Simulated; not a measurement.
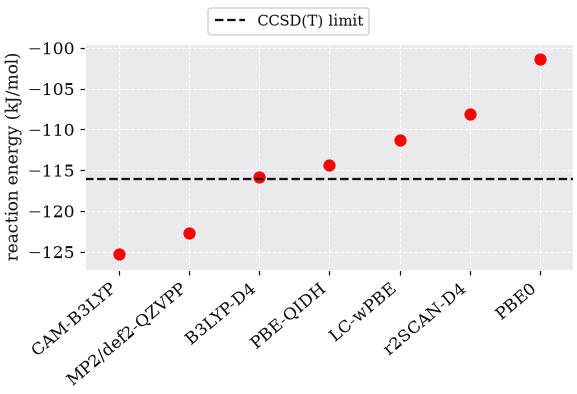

Electronic reaction energy of B₂SiNH₇ (BB(N)[SiH3]) + AlBH₄O ([BH2][AlH][OH]) → AlBSiH₆O ([BH2][AlH][O][SiH3]) + B₂NH₅ (BBN) (SMILES in brackets) at several levels (functionals in def2-TZVPP unless a basis is named), isolated molecules at PBE0-D4 triple-zeta geometries, minima by their frequencies, no zero-point or thermal terms. The line is frozen-core CCSD(T) at the basis limit (MP2 extrapolated from triple and quadruple zeta, plus CCSD(T) less MP2 in a smaller set). PBE-QIDH holds a correlation term that converges slowly with the basis, so part of the distance to the limit is basis error. No dispersion term is added to CAM-B3LYP, PBE-QIDH, LC-wPBE and PBE0. The distance of MP2/def2-QZVPP to the limit includes basis error.

Question: Which level comes closest to the line (CCSD(T) limit), and which misses most?

Answer: Closest B3LYP-D4 (−115.9 kJ/mol), against −116.1 kJ/mol; farthest PBE0 (−101.4 kJ/mol).

Question: Give the values.

Answer:
| level | kJ/mol | less CCSD(T) limit |
| --- | --- | --- |
| CAM-B3LYP | −125.3 | −9.2 |
| MP2/def2-QZVPP | −122.7 | −6.6 |
| B3LYP-D4 | −115.9 | 0.2 |
| PBE-QIDH | −114.4 | 1.7 |
| LC-wPBE | −111.3 | 4.8 |
| r2SCAN-D4 | −108.1 | 8.0 |
| PBE0 | −101.4 | 14.7 |
| CCSD(T) limit | −116.1 | 0.0 |

Known limits of this run: one conformer of each flexible molecule.
